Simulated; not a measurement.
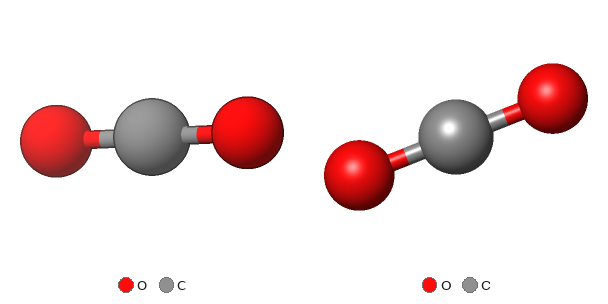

The same structure drawn twice, from different directions.

Computed geometry: PBE0-D4/def2-TZVP optimisation.

What does the picture show?

It has 3 atoms: 1 carbon and 2 oxygen (CO2). This geometry has D∞h symmetry. All atoms lie on one line. Coordination: 1 C linear.

The PBE0-D4/def2-TZVP relaxation behind this (3 atoms in its input) needed 2.5 s of wall time on 2 threads of Arm Neoverse V1. The host was shared, so the time is rough. The program was a development build.
